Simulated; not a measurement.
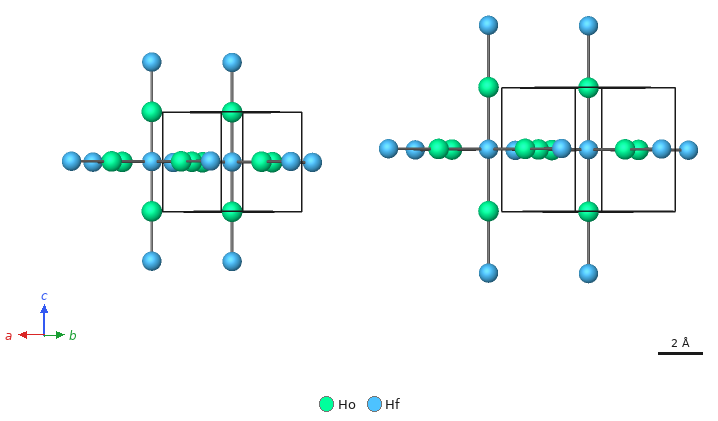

Two geometries of solid Ho$_{3}$Hf (a generated structure, set up in Pm-3m) (coarse preliminary run), drawn at one scale. One is the start of a relaxation, the other its converged end. Style: ball-and-stick. Shown: the cell of the calculation, repeated 2 × 1 × 1 with one cell outlined, from a free direction.

Computed with DFT PBE, scalar-relativistic, plane waves, PAW; 4f electrons in the core of a trivalent norm-conserving potential. Settings: plane-wave cutoff 690 eV; k-point mesh 4 × 4 × 4; occupations gaussian; smearing width 0.1 eV; no spin polarisation; cell and atoms relaxed; force threshold 0.04 eV/Å; at most 70 steps.

> Which of the two is the end point?

The right one is the relaxed one. The atoms keep their places relative to the cell (all moves are under 0.005 Å). The drawn cell changes as follows: a = b = c 4.527 → 5.635 Å (+24.5 %); the volume changes by +92.8 %. Near-neighbour distances that change, for instance: Ho–Ho 3.201 → 3.984 Å, Hf–Ho 2.263 → 2.817 Å. The space group stays Pm-3m (No. 221). After 7 accepted moves (9 points after the start) the energy has fallen by 2260 meV per atom. All forces vanish by symmetry, so only the cell relaxes. Pressure: 53.15 GPa at the start and 0.02 GPa at the end. At 2 points the geometry stayed and the basis and grid were re-selected for the new cell (energy shift of 89.1 meV per atom at most each time). The run took 2.4 min on 1 thread of Intel(R) Xeon(R) Processor @ 2.50GHz (Skylake/Cascade Lake), on a shared host, peak memory 0.54 GiB.
